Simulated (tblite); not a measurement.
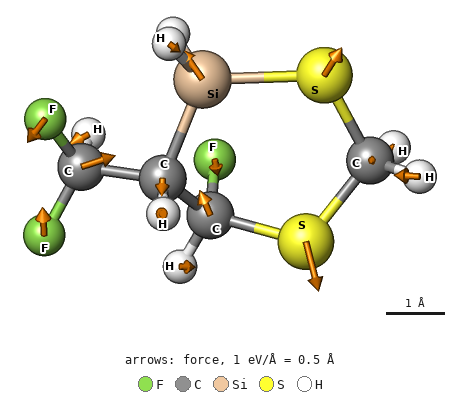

Starting geometry of C4H7F3S2Si with the computed forces as orange arrows. A ball-and-stick model, seen at a tilt.

Computed with GFN2-xTB geometry optimisation, gas phase (tblite 0.8.0). 

### What follows when this structure is relaxed?

It isn't relaxed: the largest force vector, on an S atom, is 1.82 eV/Å. The final displacements have little in common with the starting forces (cosine between the two patterns 0.24). The atom that moves furthest after the best rigid fit is an H atom (0.81 Å). By element the largest moves are H 0.81 Å, S 0.71 Å, F 0.32 Å, C 0.25 Å, Si 0.13 Å. Some distances before and after: C–Si 1.876 → 1.918 Å, C–H 1.120 → 1.087 Å, S–Si 2.114 → 2.144 Å, H–Si 1.470 → 1.448 Å. Bond angles that change, for instance: Si–S–C 114.6° → 99.5°, C–S–C 112.9° → 99.9°, H–Si–H 105.3° → 116.7°. Among other motions, torsion angles change about C–S by about 45°, C–S by about 30°, S–Si by about 30°. Over 67 geometry steps the energy falls by 17.8 kcal/mol.

Cost: the GFN2-xTB geometry optimisation behind this (17 atoms in its input) took 1.2 s of wall time on one thread of Arm Neoverse N1, with a peak memory of 0.18 GiB. The host was shared with other jobs.
